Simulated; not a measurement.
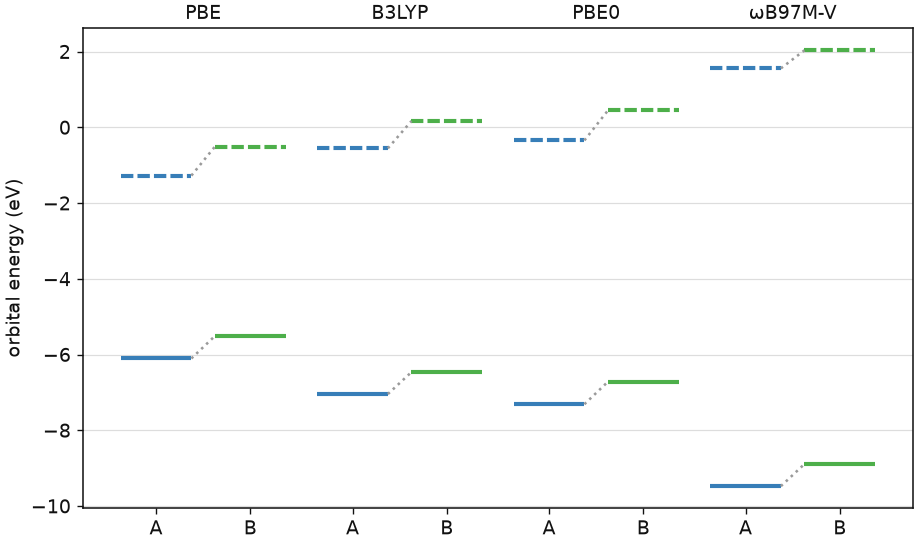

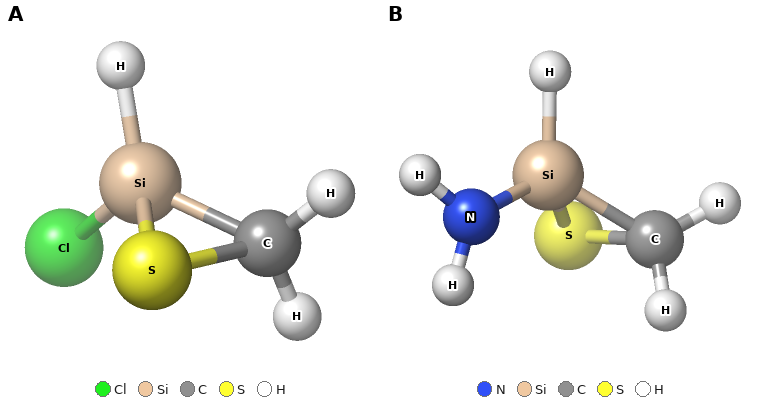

One change: A, CH₃ClSSi (SMILES Cl[Si@@H]1CS1), becomes B, CH₅NSSi (SMILES N[Si@H]1CS1). Cl on Si is replaced by NH₂. HOMO (solid) and LUMO (dashed) computed in def2-TZVPP at PBE0-D4/def2-TZVP geometries, both minima by their frequencies, gas phase. Empty levels above zero depend strongly on the basis.

What does the change do to HOMO and LUMO?

Answer. PBE: the HOMO rises by 0.59 eV, the LUMO rises by 0.77 eV, and the separation goes from 4.83 to 5.00 eV. B3LYP: the HOMO rises by 0.58 eV, the LUMO rises by 0.72 eV, and the separation goes from 6.49 to 6.63 eV. PBE0: the HOMO rises by 0.60 eV, the LUMO rises by 0.79 eV, and the separation goes from 6.97 to 7.16 eV. ωB97M-V: the HOMO rises by 0.58 eV, the LUMO rises by 0.48 eV, and the separation goes from 11.03 to 10.93 eV.

Do the functionals agree on the effect?

Answer. They agree on the direction for both levels; the HOMO shift lies between 0.58 and 0.60 eV and the LUMO shift between 0.48 and 0.79 eV, while the separations themselves differ by up to 6.2 eV between functionals.
